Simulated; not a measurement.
System: TiSi, space group Fm-3m (No. 225) (cell built by us, not taken from a database).

Starting cell:
```yaml
crystal:
  lattice:
    - [0.00000, 2.53140, 2.53140]
    - [2.53140, 0.00000, 2.53140]
    - [2.53140, 2.53140, 0.00000]
  atoms:
    - { symbol: Ti, position: [0.00000, 0.00000, 0.00000] }
    - { symbol: Si, position: [0.50000, 0.50000, 0.50000] }
```

Computed with an electronic-structure code: elastic stress-strain coefficients at zero temperature from small strains of the given cell, Voigt order xx yy zz yz xz xy, Cartesian axes of the cell vectors; plane waves with PAW datasets, Γ-centred k mesh. Level: HSE06, no spin polarisation.

| setting | value |
| --- | --- |
| wave cutoff | 420 eV |
| k mesh | 10×10×10 |
| occupations | Fermi–Dirac |
| smearing width | 0.15 eV |
| ions | relaxed |
| strain amplitude | 0.005 |

Describe the result: the Young's modulus as a function of direction in the xy, xz and yz planes.

Over all directions E runs from 19.5 to 217.3 GPa, a ratio of 11, a strong anisotropy. E is 217.3 GPa along x, y and z alike, and 19.5 GPa along the body diagonal x + y + z. The Hill averages are K = 124.2 GPa and G = 25.2 GPa, Poisson's ratio 0.41; K/G = 4.93.

Stiffness matrix C (GPa), Voigt order:
|  | xx | yy | zz | yz | xz | xy |
| --- | --- | --- | --- | --- | --- | --- |
| xx | 244.0 | 64.2 | 64.2 | 0.0 | 0.0 | 0.0 |
| yy | 64.2 | 244.0 | 64.2 | 0.0 | 0.0 | 0.0 |
| zz | 64.2 | 64.2 | 244.0 | 0.0 | 0.0 | 0.0 |
| yz | 0.0 | 0.0 | 0.0 | 6.6 | 0.0 | 0.0 |
| xz | 0.0 | 0.0 | 0.0 | 0.0 | 6.6 | 0.0 |
| xy | 0.0 | 0.0 | 0.0 | 0.0 | 0.0 | 6.6 |

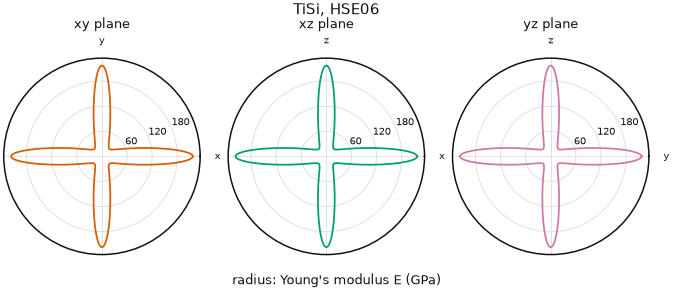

Caveats: bands overlap; elastic constants loosely converged; metal sensitive to the k mesh.

The HSE06 elastic-constant run behind this (2 atoms in its input) took 7.3 min of wall time on 4 threads of Intel Xeon Platinum 8488C (Sapphire Rapids), with a peak memory of 4.4 GiB. The command was `dft run input.yaml --threads 4 --pin off --max-ram 12288MiB --backend cpu --events-out ev --progress --plain --runs-dir out`. The host was shared with other jobs. The program was a development build.
